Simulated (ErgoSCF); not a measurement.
# CH2BF (SMILES B[C]F): levels of theory compared

We compute a comparison of 6 runs (UHF/STO-3G, UHF/def2-SVP, UHF/6-31+G*, UBP86/6-31G, UB3LYP/6-31G*, UPBE0/def2-SVP) of CH2BF. 

The calculation is run with ErgoSCF 3.8.

## Step 1: Starting point

CH2BF has 5 atoms, charge 0, and is taken as a triplet. As SMILES, `B[C]F`. Geometry: relaxed at GFN2-xTB.

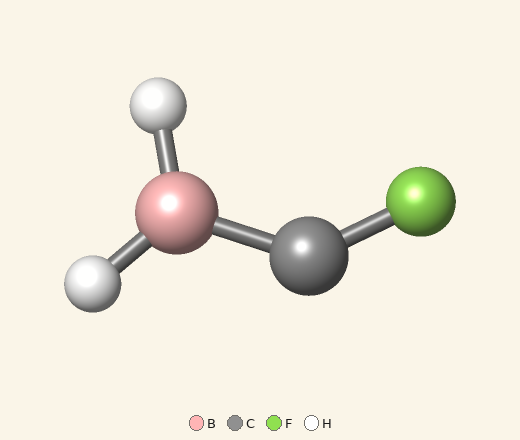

The structure, seen from a chosen angle (boron pink, carbon grey, fluorine green, hydrogen white).

## Step 2: The energy at UHF/STO-3G (run 1)

Input file input.ego:

```
set_nthreads("env")
molecule_inline Angstrom
B       -0.505570      -0.250120      -0.120900
C        0.899880       0.179790      -0.245440
F        1.716060       0.896670       0.490070
H       -0.994750      -0.904870      -0.953460
H       -1.115610       0.078530       0.829720
EOF
scf.output_mulliken_pop = 1
scf.max_number_of_iterations = 120
scf.use_diagonalization = 1
charge = 0
basis = "STO-3G"
spin_polarization = 2
tmpdir = "."
run "HF"
```

The basis set STO-3G is read from a file made from the Basis Set Exchange's data (not shown).

Run with:

```console
$ ergo < input.ego
```

The log of the run:

```text
[...]
INSC SCF_general constructor, number of basis functions: 17
[...]
INSC Energy   1 =       -128.21225703670
[...]
INDE E_LUMO =          0.17478076070
[...]
INSC Energy  18 =       -160.87265321673  ( diff     -0.000000000008441 )
[...]
RESC CONVERGED after  18 iterations.
RESC FINAL ENERGY:       -160.87265321673
RESC FINAL <S2> =          2.00848993735
[...]
INSC SCF: dipole_moment_x [atomic units] =       0.06858968
INSC SCF: dipole_moment_y [atomic units] =      -0.01909039
INSC SCF: dipole_moment_z [atomic units] =      -0.07619754
[...]
```

It took 1.1 s on 1 thread of Intel Xeon 6975P-C (Granite Rapids), shared host; peak memory 0.26 GiB.

## Step 3: A single-point energy at UHF/def2-SVP (run 2)

Input file ergo.in:

```
set_nthreads(1)
charge = 0
basis = "def2-SVP"
spin_polarization = 2
scf.max_number_of_iterations = 120
tmpdir = "."
scf.use_diagonalization = 1
scf.output_mulliken_pop = 1
molecule_inline Angstrom
B       -0.505570      -0.250120      -0.120900
C        0.899880       0.179790      -0.245440
F        1.716060       0.896670       0.490070
H       -0.994750      -0.904870      -0.953460
H       -1.115610       0.078530       0.829720
EOF
run "HF"
```

The basis set def2-SVP is read from a file made from the Basis Set Exchange's data (not shown).

Run with:

```console
$ ergo < ergo.in
```

The log of the run:

```text
[...]
INSC SCF_general constructor, number of basis functions: 52
[...]
INSC Energy   1 =        -60.23866062842
[...]
INDE E_LUMO =          0.02866470823
[...]
INSC Energy  20 =       -162.91286312085  ( diff     -0.000000000001563 )
[...]
RESC CONVERGED after  20 iterations.
RESC FINAL ENERGY:       -162.91286312085
RESC FINAL <S2> =          2.01091548998
[...]
INSC SCF: dipole_moment_x [atomic units] =      -0.21212202
INSC SCF: dipole_moment_y [atomic units] =      -0.15451244
INSC SCF: dipole_moment_z [atomic units] =      -0.13675331
[...]
```

It took 10 s on 1 thread of Intel Xeon 6975P-C (Granite Rapids), shared host; peak memory 0.26 GiB.

Runs 3 to 5 aren't shown in full; the table further down has their settings and results.

## Step 4: The energy at UPBE0/def2-SVP (run 6)

Input file ergo.in:

```
set_nthreads(1)
tmpdir = "."
XC.radint = 1e-11
spin_polarization = 2
XC.angint = 41
scf.max_number_of_iterations = 120
scf.output_mulliken_pop = 1
scf.use_diagonalization = 1
basis = "def2-SVP"
XC.sparse_mode = 0
charge = 0
molecule_inline Angstrom
B       -0.505570      -0.250120      -0.120900
C        0.899880       0.179790      -0.245440
F        1.716060       0.896670       0.490070
H       -0.994750      -0.904870      -0.953460
H       -1.115610       0.078530       0.829720
EOF
run "PBE0"
```

The basis set def2-SVP is read from a file made from the Basis Set Exchange's data (not shown).

Run with:

```console
$ ergo ergo.in
```

The log of the run:

```text
[...]
INDF Weighted mixed functional:
[...]
INSC Energy   1 =        -64.91070040818
[...]
INDE E_LUMO =         -0.12875048805
[...]
INSC Energy  17 =       -163.54637986068  ( diff     -0.000000000015945 )
[...]
RESC CONVERGED after  17 iterations.
RESC FINAL ENERGY:       -163.54637986068
RESC FINAL <S2> =          2.00453009430
[...]
INSC SCF: dipole_moment_x [atomic units] =       0.02249709
INSC SCF: dipole_moment_y [atomic units] =       0.01036223
INSC SCF: dipole_moment_z [atomic units] =       0.00385736
[...]
```

Run time: 13 s. Hardware: 1 thread of Intel Xeon 6975P-C (Granite Rapids), shared host; peak memory 0.26 GiB.

## Step 5: All runs side by side

| run | level | integration grid | radint | energy (Eh) | dipole moment (D) | ⟨S²⟩ | wall time |
| --- | --- | --- | --- | --- | --- | --- | --- |
| 1 | UHF/STO-3G | – | – | -160.872653 | 0.27 | 2.008 | 1.1 s |
| 2 | UHF/def2-SVP | – | – | -162.912863 | 0.75 | 2.011 | 10 s |
| 3 | UHF/6-31+G* (spherical functions) | – | – | -163.048522 | 0.81 | 2.011 | 14 s |
| 4 | UBP86/6-31G | Turbo | 1e-11 | -163.807660 | 0.14 | 2.003 | 3.9 s |
| 5 | UB3LYP/6-31G* (spherical functions) | Turbo | 1e-11 | -163.853783 | 0.23 | 2.004 | 10 s |
| 6 | UPBE0/def2-SVP | Turbo | 1e-11 | -163.546380 | 0.06 | 2.005 | 13 s |

## Step 6: Outcome

| quantity | value |
| --- | --- |
| run 6: total energy | -163.54638 Eh |
| run 6: dipole moment | 0.06 D |
| run 6: ⟨S²⟩ | 2.005 |

The dipole moment (its size) runs from 0.06 D (UPBE0/def2-SVP) to 0.81 D (UHF/6-31+G*). The two ends differ in method and basis. The two dipoles point in opposite directions. Totals of different functionals can't be ranked against each other. In run 1 the basis is minimal, so the values are rough. All runs together took 52 s, the longest 14 s.
